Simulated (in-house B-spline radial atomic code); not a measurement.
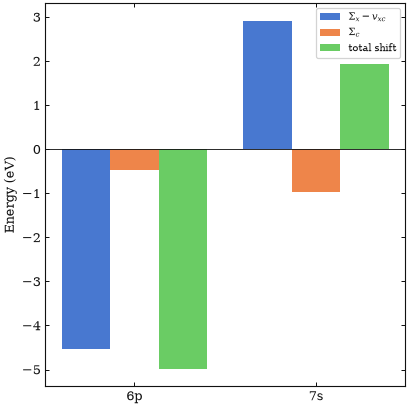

Parts of the G₀W₀ correction to each level for Fr⁺ ([Xe] 4f¹⁴ 5d¹⁰ 6s² 6p⁶). All-electron spherical atom, scalar X2C, BLYP start, no spin-orbit coupling, Breit or QED terms; computed with a B-spline radial code. The quasi-particle equation is solved at full frequency; levels of low quasi-particle weight Z are left out.

**What does the figure show?**

G₀W₀ moves the highest occupied level, 6p, from −17.27 to −22.25 eV (renormalisation factor Z = 0.90). The empty level 7s goes from −6.02 to −4.08 eV.

```
Level  Mean field (eV)  Σx − vxc (eV)  Σc (eV)     Z  G₀W₀ (eV)
   6p           −17.27          −4.52    −0.46  0.90     −22.25
   7s            −6.02           2.91    −0.98  0.97      −4.08
```

Known limits: relativistic terms absent here (spin-orbit coupling, Breit, QED) can be large for so heavy or highly charged an atom or ion.

Cost: the calculation behind this took 9.8 s on one thread (processor not recorded).
